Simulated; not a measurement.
# CH$_{9}$GeNSi: what the fields show

```xyz
13

C    -1.9367   -1.2842   -2.2764
Ge   -0.4238   -0.4038    0.7468
N     0.9861   -1.6597   -2.1732
Si   -0.4679   -1.7754   -1.2170
H    -2.8822   -1.3968   -1.7224
H    -1.8614   -0.2316   -2.5952
H    -1.9839   -1.9120   -3.1807
H    -0.5712   -3.2031   -0.7809
H     1.2342   -0.7499   -2.5554
H     1.8252   -2.1066   -1.8122
H    -1.6956   -0.4950    1.6141
H    -0.2521    1.0817    0.3631
H     0.7699   -0.7566    1.6565
```

Geometry: r2SCAN-D4/def2-SVP.

Computed with isolated molecule in a Gaussian basis; Kohn-Sham density functional theory, functional PBE0.

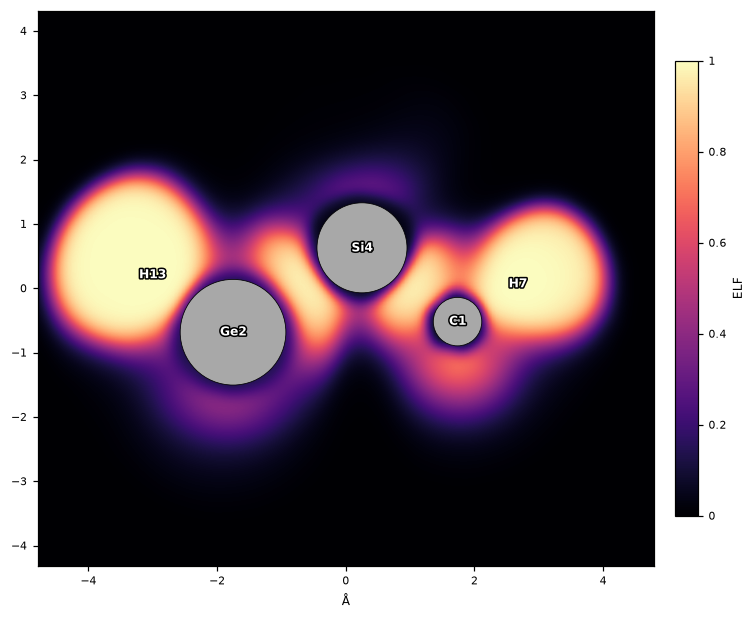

Figure 1. Electron localisation function on the plane of atoms Si4, Ge2 and H13. Grey discs cover the atomic cores.

Q: What does the map show?

A: The plane passes through C, Ge, Si and H nuclei. C–Si (1.88 Å): the ELF peaks at about 0.95 between the atoms; localised, covalent bonding. Si–Ge (2.40 Å): the ELF peaks at about 0.95 between the atoms; a covalent bond. C–H (1.10 Å): the ELF climbs to about 1 towards the hydrogen, as it does in any bond to H: an ordinary covalent bond to hydrogen. Ge–H (1.54 Å): the ELF climbs to about 1 towards the hydrogen.

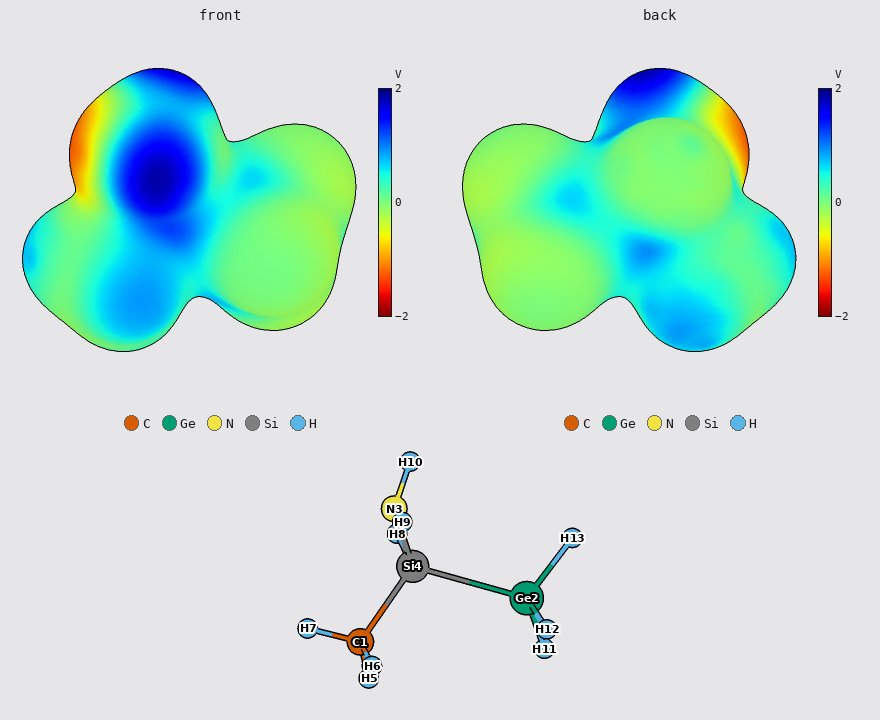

Figure 2. The molecular electrostatic potential painted on the density surface at 0.002 e/bohr³, seen from the front and from behind; red is negative and blue positive. The bare structure is drawn below in the same view.

Q: Describe the electrostatic potential map.

A: The most negative region (about −1.3 V) lies over N3, the most positive (about +1.8 V) over H9 and H10. N3 is a likely acceptor of a hydrogen bond.

Q: How polar is the molecule by this calculation?

A: Its dipole moment is 1.05 D.

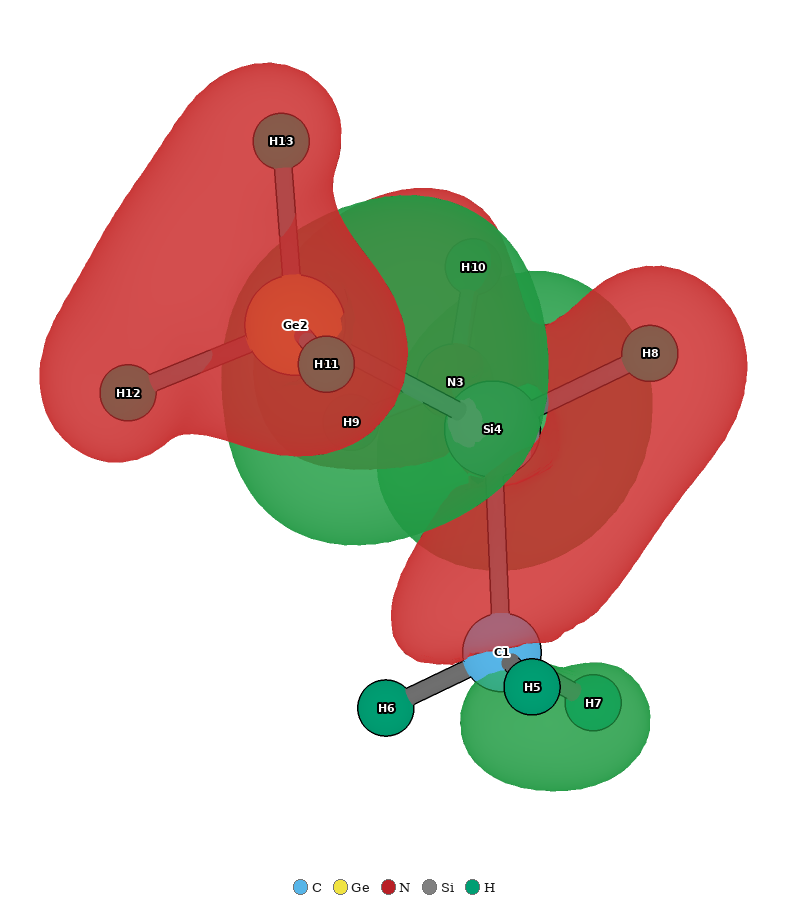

Figure 3. The HOMO at ±0.06 Å⁻³ᐟ² (green and red are the two phases), seen at an oblique angle.

Q: Describe this orbital and give its energy.

A: Its weight (Hirshfeld) is mainly on N3 (about 35 %), Ge2 (about 25 %) and Si4 (about 20 %). Its energy is −6.93 eV.

Time and hardware: the run behind this (13 atoms in its input) took 9.3 s of wall time on 2 threads of Intel Xeon 6975P-C (Granite Rapids). Launch command: `dft run input.yaml --threads 2 --pin off --max-ram 5220MiB --events-out events.jsonl --progress --plain --runs-dir runs`. The host was shared, and the program was a development build.
